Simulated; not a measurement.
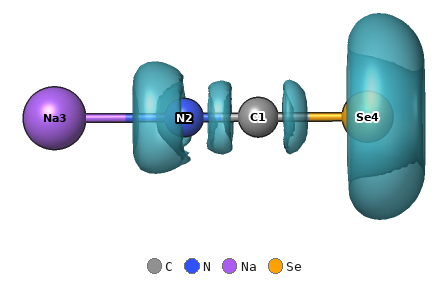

Figure 1: CNNaSe (SMILES [Na][N]=C=[Se]). Isosurface of the electron localisation function at 0.8 (cyan), seen from one side. Only the valence region is drawn (cores and ρ < 0.01 e/Å³ removed).

Geometry: BLYP-D3(BJ)/def2-SVP.

All numbers below come from an electronic-structure code, isolated molecule in a Gaussian basis; Kohn-Sham density functional theory, functional PBE0.

Q: What do the ELF domains correspond to?

A: At this value the surface marks out one region between bonded C–N atoms (shared pairs), one region between bonded C–Se atoms (shared pairs), one lobe of the valence shell of N pointing towards Na and one ring or bowl of non-bonding electrons around Se.

Values along some short contacts:
C–N (1.20 Å): the ELF peaks at about 0.85 between the atoms; a multiple bond. C–Se (1.78 Å): the ELF peaks at about 0.90 between the atoms: a covalent bond.

The run behind this (4 atoms in its input) took 21 s on one thread of AMD EPYC (Zen 3). The command was `dft run input.yaml --threads 1 --pin off --max-ram 2610MiB --events-out events.jsonl --progress --plain --runs-dir runs`. The host was shared, and the program was a development build.
